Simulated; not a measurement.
**Run report: Zr, single-point calculation**

Zr (1 atom in the cell), computed with DFT PBE, scalar-relativistic, plane waves, PAW, no spin polarisation.

The structure was built on a prototype by a generator; it need not be a known phase. It belongs to a series of runs on one base structure; here: volume 22.824 Å³/atom. Figures and captions count atoms from 1; the log counts them from 0 in places.

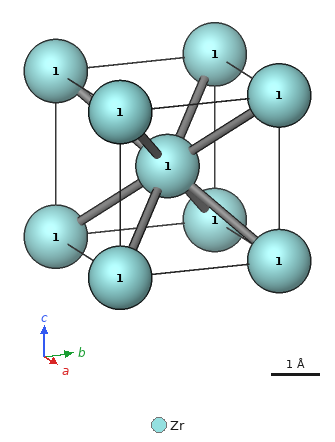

Figure 1. The input geometry (ball-and-stick view of the cell 2 times as large as that of the calculation, set on its symmetry axes, seen slightly off an axis; atoms are numbered from 1 in the order of the input).

### The input
```yaml
crystal:
  lattice:
    - [-1.7869381067, 1.7869381067, 1.7869381067]
    - [1.7869381067, -1.7869381067, 1.7869381067]
    - [1.7869381067, 1.7869381067, -1.7869381067]
  atoms:
    - { symbol: Zr, position: [0.0, 0.0, 0.0] }
basis:
  ecutwfc: 420
  ecutrho_ratio: 4
kpoints:
  mp_grid: { grid: [16, 16, 16] }
hamiltonian:
  xc: pbe
scf:
  occupations: { method: gaussian, width: 0.05 }
output:
  forces: true
  stress: true
  eigenvalues: true
```

Run on 2 threads of an Arm (aarch64) CPU, shared host.

### Output
```
Engine: dft, aarch64-unknown-linux-gnu
Pseudopotentials: kind: paw
Pseudopotential: Zr, paw, valence charge 12, recommended cutoff 420 eV (normal), Zr.paw
Functional definition: PBE
  parameter kappa = 0.804
  parameter beta = 0.06672455060314922
  exchange = pbe_x(kappa = kappa, mu = beta*pi^2/3)
  correlation = pbe_c(beta = beta)
Crystal: 1 atoms, lattice volume = 22.824 Å³
Basis set: ecut = 420 eV, 429 PW (Γ), exchange–correlation on 48×48×48 points (8 copies of the dense FFT grid, shifted against one another)
Bands: 10, of which v1, the nominal top of the filled ones, is band 6 counted from 1 (5 counted from 0)
Symmetry: 48 space group operations
Space group: Im-3m (ITA 229), of the structure as read, at distance tolerance 2.8e-5 Å
k-points: 145 of 4096
Non-local potential: Zr, projectors of the file, l = 0: 3, l = 1: 2, l = 2: 2, l = 3: 2
PAW form: soft (Blöchl's): semilocal exchange-correlation on the pseudo side does not see the compensation charge
PAW one-centre angular grid: Zr, 590 points (default); XC on 64 Gauss nodes
Initial density: superposition of atomic densities (neutral atoms: chi_scale 0, normalization atom), corrected by the library's trained network
Initial wavefunctions: pseudopotential atomic-orbital guess
Functional: x = pbe(κ = 0.804, μ = 0.2195149727645171), c = pbe(β = 0.06672455060314922)
SCF iter   1: F=—  HF=-4183.753146 eV  |F-HF|=—  |Δ(HF+E_count)|=         —  Δρ=2.38e-3  dr2=9.90e-4  ethr=1.77e-3  ⟨swp⟩=5.1  Hψ=8183  notcnv=0
preconditioner: auto → none  [metal: Δε(μ)=0.023 eV  Ē_g=5.004 eV  σ=0.050 eV  W_gap=0.25  n_scr=0 (ndim 8)  ℏωp=15.5 eV  f_vac=0.000  D(μ)=2.14/eV (n_scr^D=18)]
SCF iter   2: F=—  HF=-4183.752604 eV  |F-HF|=—  |Δ(HF+E_count)|=   5.42e-4  Δρ=9.12e-4  dr2=9.91e-5  ethr=8.25e-6  ⟨swp⟩=1.8  Hψ=2784  notcnv=0
SCF iter   3: F=—  HF=-4183.752630 eV  |F-HF|=—  |Δ(HF+E_count)|=   2.66e-5  Δρ=2.17e-4  dr2=5.40e-6  ethr=8.26e-7  ⟨swp⟩=1.1  Hψ=1468  notcnv=0
iter 4 did not close the SCF: its close was put off for the readings that it lacked (scf_convergence_deferred on its scf_iter line)
SCF iter   4: F=-4183.752633 eV  HF=-4183.752633 eV  |F-HF|=4.20e-8  |Δ(HF+E_count)|=   2.79e-6  Δρ=2.05e-5  dr2=3.35e-8  ethr=4.50e-8  ⟨swp⟩=2.0  Hψ=1696  notcnv=0
iter 5 did not close the SCF: its close was put off for the readings that it lacked (scf_convergence_deferred on its scf_iter line)
SCF iter   5: F=-4183.752633 eV  HF=-4183.752633 eV  |F-HF|=3.47e-10  |Δ(HF+E_count)|=   4.80e-8  Δρ=3.70e-6  dr2=1.32e-9  ethr=2.80e-10  ⟨swp⟩=2.1  Hψ=2304  notcnv=0
SCF iter   6: F=-4183.752633 eV  HF=-4183.752633 eV  |F-HF|=8.19e-12  |Δ(HF+E_count)|=  2.62e-10  Δρ=4.12e-7  dr2=2.05e-11  ethr=1.10e-11  ⟨swp⟩=1.4  Hψ=4291  notcnv=0
SCF 1 converged in 6 iterations: F = -4183.752633 eV  dr2 = 2.05e-11
  greatest PAW one-centre occupation: 0.996 electrons in one spin orbital (limit 2), on the Zr atom at site 0 (counted from 0), in its partial waves of l = 0
SCF converged after 6 iterations
Free energy (F): -4183.752633 eV
Harris-Foulkes:  -4183.752633 eV  (|F-HF|=8.19e-12)
Internal energy: -4183.749965 eV  (E = F + TS)
E sigma→0 (E₀):  -4183.751299 eV
Entropy (-TS):   -0.002668 eV (-2.668 meV/atom)
Fermi energy:    14.043395 eV
--- Per-component energies (eV) ---
  E_band       = -92.129335
  E_kinetic    = 333.300989
  E_local      = -618.048710  (includes V_loc(G=0)·N_el)
  E_nonlocal   = 80.959994
  E_hartree    = 191.616085
  E_xc         = -161.573575
  E_vxc        = -190.841371  (∫ρ·V_xc dr)
  E_paw        = -2954.270292  (= ΣΔE_a)
  E_vpaw       = -80.732382  (= ΣTr[D̂ρ^β])
  E_aug_tail   = 0.000025  (compensation charges beyond the density's cutoff)
  E_ewald      = -1055.734480
  E_smearing   = -0.002668  (= −TS)
  E_closure    = 0.000000  (closes the sum)
  Σ components = -4183.752633   (vs F -4183.752633, Δ=0.00e0)
--- Forces (eV/Å), atoms counted from 1 ---
  atom   1  Zr    -0.00000000     0.00000000    -0.00000000
  max |Σ_I F_I| component: 1.75e-32 eV/Å
--- Stress (GPa, compression-positive) ---
       -0.006024       0.000000      -0.000000
        0.000000      -0.006024       0.000000
        0.000000       0.000000      -0.006024
  P = ⅓ Tr σ = -0.0060 GPa (-0.060 kbar)
--- Band table (eV; the first three rows and the last of 145) ---
  k-point 0: bands = ["-34.3954", "-11.8861", "-11.8861", "-11.8861", "8.6512", "15.1760", "15.1760", "15.1760", "17.6999", "17.6999"]
  k-point 1: bands = ["-34.3893", "-11.9283", "-11.8989", "-11.8865", "8.7877", "15.0840", "15.1463", "15.3079", "17.5546", "17.6983"]
  k-point 2: bands = ["-34.3717", "-12.0468", "-11.9352", "-11.8874", "9.1781", "14.8362", "15.0180", "15.6981", "17.2812", "17.7038"]
  k-point 144: bands = ["-34.1144", "-12.5912", "-12.5912", "-12.5912", "11.4283", "11.4283", "19.8042", "19.8042", "19.8042", "21.5913"]
```

### Results in brief

```tsv
quantity	value
outcome	converged
space group (tolerance 0.01 Å)	Im-3m (229)
electrons treated	12
free energy	−4183.7526 eV
Fermi energy	14.043 eV
pressure	−0.01 GPa
largest force (length of the vector)	under 0.001 eV/Å
wall time	0.88 s (CPU time 1.6 s)
peak memory	0.31 GiB
```
